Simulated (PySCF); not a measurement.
## Geometry relaxation, with input and output: BH6F3

BH6F3, SMILES B.F.F.F, computed with PBE0-D3(BJ)/def2-SVPD geometry optimisation, gas phase (PySCF 2.14.0).

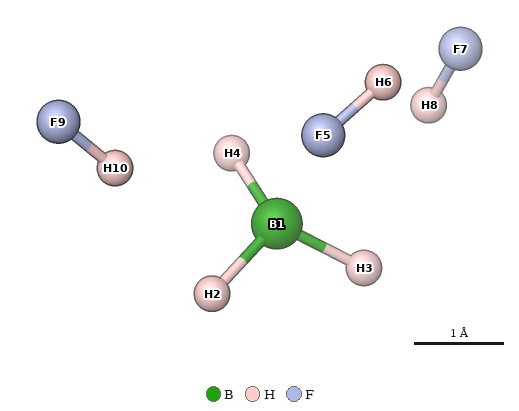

The starting structure (ball-and-stick view, seen at a tilt; atoms are numbered from 1 in the order of the input).

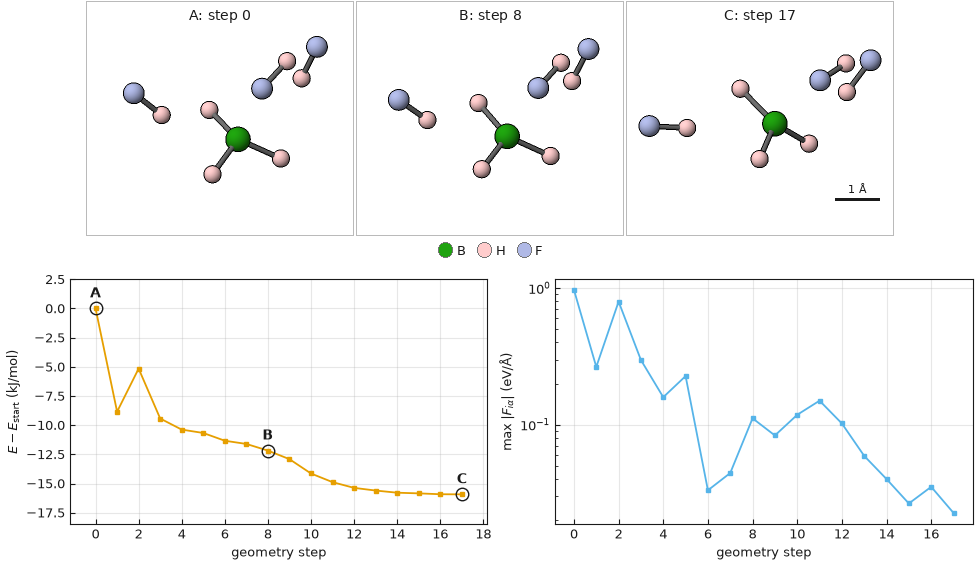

Frames of the relaxation (ball-and-stick view, seen at a tilt) above the curves, on which the letters mark them (steps are counted from 0).

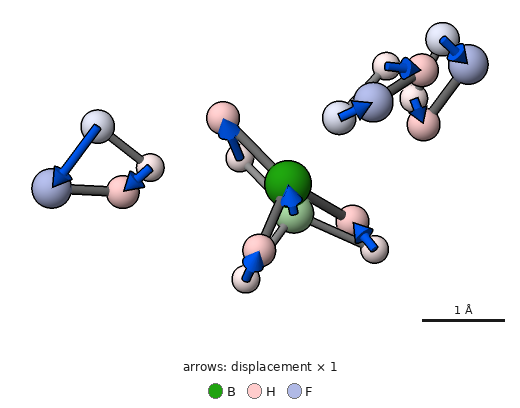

Start (faint) and end (solid) with the displacements as blue arrows, at true length (ball-and-stick view, seen at a tilt). The two geometries are laid on each other by the best rigid fit. The atom that moves furthest after the best rigid fit is F9 (0.98 Å). Largest moves by element: F 0.98 Å, H 0.71 Å, B 0.42 Å. Distances before and after: B1–H3 1.172 → 1.227 Å, B1–H4 1.169 → 1.207 Å, F5–H6 0.950 → 0.964 Å, F9–H10 0.935 → 0.929 Å. Among the angles that change: H2–B1–H4 116.0° → 119.5°. After 17 geometry steps the energy has fallen by 15.9 kJ/mol. The largest force component goes from 0.97 to 0.023 eV/Å. (Atoms are counted from 1 in the order of the input.)

The input and output of the run follow.

The input:
```
{"job": {"xc": "PBE0", "basis": "def2-SVPD", "d3": "d3bj", "grid": 2, "kind": "geom", "shake": 0.01}, "charge": 0, "multiplicity": 1, "parts": [{"atoms": "0-3", "charge": 0, "multiplicity": 1}, {"atoms": "4-5", "charge": 0, "multiplicity": 1}, {"atoms": "6-7", "charge": 0, "multiplicity": 1}, {"atoms": "8-9", "charge": 0, "multiplicity": 1}]}
B     -0.066085     0.163852     0.407627
H     -0.419377     1.307233     0.285179
H     -0.362955    -0.276815     1.452157
H     -0.194891    -0.515825    -0.535325
F      1.670014     0.279216     0.481428
H      2.054060    -0.564645     0.690275
F      1.605493    -2.108117     1.049589
H      0.671550    -1.992379     1.014266
F      1.051646     1.755409    -2.077493
H      0.601102     1.453281    -1.315643
```

The first line tells a small driver script what to run in PySCF; the rest is the geometry in Å.

Launch command:
```bash
OMP_NUM_THREADS=1 python <driver script> task.json out
```

Output:
```
step   0  E = -327.40171031  max force = 0.018881
step   1  E = -327.40507985  max force = 0.005156
step   2  E = -327.40367310  max force = 0.015496
step   3  E = -327.40530278  max force = 0.005783
step   4  E = -327.40566443  max force = 0.003093
step   5  E = -327.40577434  max force = 0.004414
step   6  E = -327.40602747  max force = 0.000643
step   7  E = -327.40613232  max force = 0.000862
step   8  E = -327.40634874  max force = 0.002167
step   9  E = -327.40662878  max force = 0.001622
step  10  E = -327.40709688  max force = 0.002298
step  11  E = -327.40737885  max force = 0.002916
step  12  E = -327.40756606  max force = 0.001985
step  13  E = -327.40765299  max force = 0.001150
step  14  E = -327.40772390  max force = 0.000778
step  15  E = -327.40774540  max force = 0.000516
step  16  E = -327.40777379  max force = 0.000683
step  17  E = -327.40777711  max force = 0.000440
optimisation converged
```

Trajectory as extended XYZ (Å, eV, eV/Å), 18 frames, from step=0 to step=17:
```
10
Properties=species:S:1:pos:R:3:forces:R:3 step=0 energy=-8909.05432
B    -0.0661    0.1638    0.4076   -0.0873   0.7110  -0.1177
H    -0.4194    1.3072    0.2852    0.2920   0.2870  -0.1055
H    -0.3630   -0.2768    1.4522   -0.0267  -0.5147   0.9709
H    -0.1949   -0.5158   -0.5353    0.0246  -0.6882  -0.8400
F     1.6700    0.2792    0.4814    0.1684   0.4000   0.0905
H     2.0541   -0.5646    0.6903   -0.3553  -0.2120   0.0033
F     1.6055   -2.1081    1.0496   -0.2718  -0.0865   0.0167
H     0.6715   -1.9924    1.0143    0.3622   0.0499   0.0122
F     1.0516    1.7554   -2.0775   -0.1893  -0.1419   0.3600
H     0.6011    1.4533   -1.3156    0.0831   0.1955  -0.3905
10
Properties=species:S:1:pos:R:3:forces:R:3 step=1 energy=-8909.14601
B    -0.0460    0.1613    0.4050    0.0647   0.2651  -0.0659
H    -0.3384    1.3278    0.2674   -0.0623  -0.0051  -0.0247
H    -0.3141   -0.3056    1.4914   -0.0100  -0.0962   0.0550
H    -0.1135   -0.5551   -0.5655   -0.0145  -0.0696  -0.0184
F     1.6969    0.3105    0.5508   -0.0672  -0.2002   0.0209
H     1.9407   -0.6066    0.6600    0.1664   0.0231   0.0608
F     1.5967   -2.1403    1.0196   -0.0289   0.1189  -0.0304
H     0.6800   -1.9486    1.0488   -0.0415  -0.0459   0.0163
F     1.1538    1.6779   -2.0229   -0.0967   0.0622  -0.0478
H     0.4701    1.5549   -1.4082    0.0900  -0.0524   0.0342
10
Properties=species:S:1:pos:R:3:forces:R:3 step=2 energy=-8909.10773
B    -0.0374    0.1903    0.3935   -0.0566  -0.4095   0.0684
H    -0.3722    1.3443    0.2542    0.1841   0.0780  -0.0163
H    -0.3072   -0.2920    1.4776   -0.1749  -0.0257  -0.0125
H    -0.1135   -0.5367   -0.5715   -0.1270  -0.0124  -0.0312
F     1.6568    0.2510    0.5552    0.5070   0.7968  -0.0794
H     2.0217   -0.6201    0.6893   -0.4191  -0.1806   0.0201
F     1.5878   -2.0890    1.0061    0.0846  -0.3987   0.0999
H     0.6599   -1.9699    1.0564    0.0335   0.1380  -0.0429
F     1.1200    1.7070   -2.0520   -0.0203   0.0538  -0.0590
H     0.5011    1.5299   -1.3848   -0.0112  -0.0398   0.0529
10
Properties=species:S:1:pos:R:3:forces:R:3 step=3 energy=-8909.15208
B    -0.0381    0.1773    0.3995   -0.0147  -0.1103   0.0109
H    -0.3561    1.3362    0.2605    0.0690   0.0445  -0.0191
H    -0.3119   -0.3002    1.4839   -0.0696  -0.0411   0.0032
H    -0.1149   -0.5466   -0.5674   -0.0537  -0.0259  -0.0184
F     1.6768    0.2819    0.5528    0.1830   0.2974  -0.0292
H     1.9810   -0.6141    0.6746   -0.1195  -0.1179   0.0472
F     1.5927   -2.1150    1.0129    0.0356  -0.1058   0.0277
H     0.6697   -1.9591    1.0525   -0.0114   0.0480  -0.0138
F     1.1375    1.6924   -2.0377   -0.0476   0.0596  -0.0618
H     0.4850    1.5425   -1.3962    0.0288  -0.0485   0.0532
10
Properties=species:S:1:pos:R:3:forces:R:3 step=4 energy=-8909.16192
B    -0.0430    0.1716    0.3930   -0.0705  -0.0247   0.0206
H    -0.3548    1.3334    0.2530    0.1050   0.0083  -0.0040
H    -0.3291   -0.3102    1.4753    0.0643   0.0120  -0.0285
H    -0.1317   -0.5537   -0.5734    0.0913   0.0106   0.0039
F     1.7150    0.2925    0.5523   -0.1590   0.0607  -0.0241
H     1.9735   -0.6159    0.6930   -0.0010  -0.0508   0.0228
F     1.5892   -2.1168    1.0141   -0.0023  -0.0566   0.0330
H     0.6665   -1.9573    1.0520    0.0036   0.0211  -0.0124
F     1.1078    1.7171   -2.0594   -0.0332   0.0443  -0.0509
H     0.5095    1.5218   -1.3787    0.0018  -0.0250   0.0396
10
Properties=species:S:1:pos:R:3:forces:R:3 step=5 energy=-8909.16491
B    -0.0353    0.1629    0.3861    0.0534   0.0857  -0.0091
H    -0.3011    1.3370    0.2455   -0.0891  -0.0664   0.0011
H    -0.3135   -0.3205    1.4705   -0.0191   0.0307  -0.0584
H    -0.1006   -0.5621   -0.5830   -0.0142   0.0230   0.0145
F     1.6992    0.3002    0.5463    0.0841  -0.2270   0.0788
H     1.9551   -0.6069    0.7124    0.0810   0.0416  -0.0163
F     1.5840   -2.1440    1.0291   -0.0174   0.1336   0.0061
H     0.6680   -1.9454    1.0456   -0.0317  -0.0477   0.0031
F     1.0600    1.7517   -2.0856   -0.0119   0.0219  -0.0280
H     0.5411    1.4978   -1.3600   -0.0351   0.0045   0.0081
10
Properties=species:S:1:pos:R:3:forces:R:3 step=6 energy=-8909.17180
B    -0.0277    0.1686    0.3815    0.0205  -0.0031   0.0164
H    -0.3092    1.3372    0.2404   -0.0017  -0.0126  -0.0003
H    -0.3177   -0.3159    1.4608   -0.0133   0.0223  -0.0291
H    -0.0972   -0.5559   -0.5870    0.0233   0.0140  -0.0052
F     1.7115    0.2871    0.5582    0.0011  -0.0206   0.0001
H     1.9656   -0.6218    0.7124    0.0331  -0.0252   0.0223
F     1.5828   -2.1261    1.0366   -0.0014   0.0040   0.0111
H     0.6618   -1.9518    1.0434   -0.0165  -0.0047   0.0030
F     1.0498    1.7585   -2.0897   -0.0174   0.0172  -0.0162
H     0.5366    1.4991   -1.3615   -0.0277   0.0087  -0.0021
10
Properties=species:S:1:pos:R:3:forces:R:3 step=7 energy=-8909.17465
B    -0.0110    0.1717    0.3766   -0.0173  -0.0443  -0.0434
H    -0.2968    1.3380    0.2336    0.0327   0.0212   0.0035
H    -0.3252   -0.3132    1.4474    0.0217   0.0092   0.0101
H    -0.0763   -0.5500   -0.5941    0.0161   0.0057  -0.0116
F     1.7235    0.2751    0.5607   -0.0019   0.0371   0.0264
H     1.9751   -0.6327    0.7278    0.0012  -0.0338   0.0134
F     1.5775   -2.1263    1.0487   -0.0006  -0.0256   0.0193
H     0.6560   -1.9532    1.0424   -0.0077   0.0051   0.0011
F     1.0242    1.7754   -2.1003   -0.0163   0.0129  -0.0071
H     0.5306    1.5004   -1.3638   -0.0279   0.0124  -0.0117
10
Properties=species:S:1:pos:R:3:forces:R:3 step=8 energy=-8909.18054
B     0.0339    0.1754    0.3414    0.0231  -0.0883  -0.0179
H    -0.2370    1.3440    0.2018    0.0567   0.0590   0.0149
H    -0.3195   -0.3087    1.3976   -0.0226  -0.0210   0.0455
H    -0.0128   -0.5375   -0.6358    0.0378  -0.0051  -0.0186
F     1.7655    0.2427    0.5986   -0.0021   0.0823  -0.0434
H     2.0004   -0.6699    0.7735   -0.0720   0.0259   0.0249
F     1.5571   -2.1328    1.0958   -0.0173  -0.1114   0.0107
H     0.6371   -1.9571    1.0389    0.0276   0.0286   0.0141
F     0.9345    1.8343   -2.1346   -0.0104   0.0008   0.0047
H     0.5053    1.5080   -1.3774   -0.0208   0.0292  -0.0349
10
Properties=species:S:1:pos:R:3:forces:R:3 step=9 energy=-8909.18816
B     0.1001    0.1748    0.3085   -0.0341  -0.0595  -0.0834
H    -0.1595    1.3473    0.1789    0.0738   0.0589   0.0350
H    -0.3136   -0.3142    1.3394    0.0066  -0.0527   0.0773
H     0.0755   -0.5210   -0.6813    0.0392  -0.0138  -0.0132
F     1.8136    0.2106    0.6277   -0.0049   0.0378  -0.0027
H     2.0212   -0.7027    0.8350   -0.0766   0.0381   0.0035
F     1.5282   -2.1616    1.1474   -0.0079  -0.0640  -0.0005
H     0.6179   -1.9573    1.0441    0.0194   0.0267   0.0237
F     0.8329    1.9012   -2.1749   -0.0118  -0.0071   0.0076
H     0.4672    1.5283   -1.4048   -0.0036   0.0356  -0.0472
10
Properties=species:S:1:pos:R:3:forces:R:3 step=10 energy=-8909.20090
B     0.2074    0.1623    0.2479    0.0478   0.0591  -0.1182
H    -0.0069    1.3498    0.1658    0.0284  -0.0061   0.0343
H    -0.2891   -0.3536    1.2306    0.0149  -0.0756   0.0511
H     0.2491   -0.4893   -0.7706   -0.0172   0.0002   0.0130
F     1.9026    0.1478    0.6859   -0.0646  -0.0050   0.0448
H     2.0461   -0.7640    0.9473   -0.0369   0.0283  -0.0324
F     1.4744   -2.2030    1.2314    0.0231  -0.0605   0.0146
H     0.5832   -1.9537    1.0701   -0.0005   0.0430   0.0256
F     0.6428    2.0221   -2.2536   -0.0350  -0.0394   0.0477
H     0.4029    1.5781   -1.4707    0.0400   0.0561  -0.0806
10
Properties=species:S:1:pos:R:3:forces:R:3 step=11 energy=-8909.20857
B     0.3780    0.1459    0.1580   -0.0994   0.1499   0.0149
H     0.1905    1.3413    0.1673    0.0375  -0.0253  -0.0201
H    -0.2326   -0.4236    1.0506    0.0330  -0.0818  -0.0009
H     0.4790   -0.4268   -0.9008    0.0846  -0.0068   0.0295
F     2.0055    0.0610    0.7884   -0.0980  -0.1145  -0.0351
H     2.0722   -0.8476    1.0858    0.0165  -0.0215  -0.0174
F     1.3950   -2.2790    1.3511    0.0946   0.0753   0.0006
H     0.5511   -1.9319    1.1218   -0.0785   0.0371   0.0054
F     0.3619    2.1797   -2.3551   -0.0092  -0.0964   0.1115
H     0.3391    1.6612   -1.5822    0.0189   0.0840  -0.0885
10
Properties=species:S:1:pos:R:3:forces:R:3 step=12 energy=-8909.21367
B     0.3530    0.1491    0.1697    0.0330   0.0553   0.0070
H     0.1675    1.3440    0.1813   -0.0149  -0.0227  -0.0088
H    -0.2339   -0.4373    1.0692   -0.0190  -0.0254  -0.0313
H     0.4671   -0.4247   -0.8871   -0.0216   0.0114  -0.0008
F     1.9839    0.0635    0.7680   -0.0300   0.0475  -0.0075
H     2.0531   -0.8457    1.0616    0.0523  -0.1021   0.0065
F     1.4131   -2.2591    1.3334    0.0691   0.0167   0.0193
H     0.5579   -1.9227    1.1278   -0.0737   0.0301   0.0019
F     0.3937    2.1542   -2.3466   -0.0039  -0.0163   0.0110
H     0.3536    1.6563   -1.5635    0.0088   0.0056   0.0027
10
Properties=species:S:1:pos:R:3:forces:R:3 step=13 energy=-8909.21603
B     0.3714    0.1474    0.1562    0.0506   0.0320   0.0058
H     0.1900    1.3421    0.1873   -0.0268  -0.0128  -0.0037
H    -0.2365   -0.4575    1.0308   -0.0094  -0.0100  -0.0220
H     0.4998   -0.4066   -0.9089   -0.0208   0.0082  -0.0084
F     1.9907    0.0478    0.7783   -0.0164   0.0435  -0.0103
H     2.0586   -0.8644    1.0691    0.0192  -0.0591   0.0001
F     1.4086   -2.2542    1.3495    0.0238  -0.0135   0.0196
H     0.5537   -1.9126    1.1425   -0.0256   0.0246   0.0031
F     0.3598    2.1645   -2.3544   -0.0006   0.0061  -0.0157
H     0.3485    1.6680   -1.5704    0.0060  -0.0190   0.0316
10
Properties=species:S:1:pos:R:3:forces:R:3 step=14 energy=-8909.21796
B     0.3930    0.1496    0.1410    0.0045  -0.0293  -0.0147
H     0.1969    1.3402    0.1998   -0.0112   0.0044   0.0198
H    -0.2358   -0.4873    0.9800   -0.0053   0.0085  -0.0009
H     0.5299   -0.3734   -0.9383   -0.0003   0.0052  -0.0110
F     1.9894    0.0337    0.7835    0.0241   0.0258  -0.0208
H     2.0596   -0.8854    1.0622   -0.0034  -0.0027   0.0124
F     1.4047   -2.2500    1.3692   -0.0131  -0.0009   0.0021
H     0.5540   -1.8901    1.1640    0.0004   0.0006   0.0025
F     0.3360    2.1639   -2.3558    0.0017   0.0267  -0.0294
H     0.3465    1.6755   -1.5672    0.0025  -0.0383   0.0400
10
Properties=species:S:1:pos:R:3:forces:R:3 step=15 energy=-8909.21855
B     0.3962    0.1488    0.1348    0.0067  -0.0203  -0.0147
H     0.1957    1.3379    0.2077   -0.0073   0.0004   0.0145
H    -0.2342   -0.4986    0.9648   -0.0031   0.0108   0.0008
H     0.5362   -0.3620   -0.9500   -0.0002   0.0056  -0.0042
F     1.9930    0.0319    0.7786    0.0140  -0.0147  -0.0055
H     2.0617   -0.8860    1.0648   -0.0149   0.0265  -0.0048
F     1.4008   -2.2479    1.3748   -0.0078  -0.0017   0.0082
H     0.5510   -1.8852    1.1686    0.0100   0.0026  -0.0030
F     0.3300    2.1653   -2.3519    0.0042   0.0083   0.0011
H     0.3488    1.6708   -1.5664   -0.0017  -0.0176   0.0077
10
Properties=species:S:1:pos:R:3:forces:R:3 step=16 energy=-8909.21932
B     0.3856    0.1489    0.1321   -0.0072   0.0073  -0.0164
H     0.1715    1.3342    0.2265    0.0026  -0.0036   0.0038
H    -0.2370   -0.5135    0.9559   -0.0008  -0.0013   0.0057
H     0.5183   -0.3437   -0.9622   -0.0003   0.0016   0.0027
F     1.9865    0.0383    0.7568    0.0042  -0.0351   0.0088
H     2.0582   -0.8771    1.0525   -0.0110   0.0296  -0.0065
F     1.4035   -2.2361    1.3777    0.0079  -0.0064   0.0060
H     0.5527   -1.8761    1.1682    0.0047   0.0056   0.0000
F     0.3543    2.1530   -2.3318    0.0048  -0.0080   0.0275
H     0.3578    1.6470   -1.5523   -0.0048   0.0103  -0.0315
10
Properties=species:S:1:pos:R:3:forces:R:3 step=17 energy=-8909.21941
B     0.3900    0.1497    0.1235    0.0062   0.0006   0.0116
H     0.1746    1.3332    0.2324    0.0084  -0.0033  -0.0035
H    -0.2346   -0.5213    0.9394    0.0023  -0.0062  -0.0016
H     0.5281   -0.3316   -0.9750   -0.0037   0.0002   0.0012
F     1.9923    0.0309    0.7543   -0.0167  -0.0100   0.0011
H     2.0566   -0.8811    1.0605    0.0032   0.0119  -0.0087
F     1.4006   -2.2377    1.3887    0.0022   0.0096   0.0051
H     0.5543   -1.8705    1.1720   -0.0038  -0.0081  -0.0002
F     0.3452    2.1624   -2.3293    0.0032  -0.0061   0.0175
H     0.3541    1.6429   -1.5591   -0.0012   0.0114  -0.0226
```

Summary:

- outcome: converged
- total energy: −327.407777 hartree
- dipole moment: 4.09 D
- point group: C1
- hardware: 1 CPU thread, shared host
- wall time: 2 min
- peak memory: 0.56 GiB

Hardware used: one thread of Arm Neoverse V1. The machine was shared with other jobs.
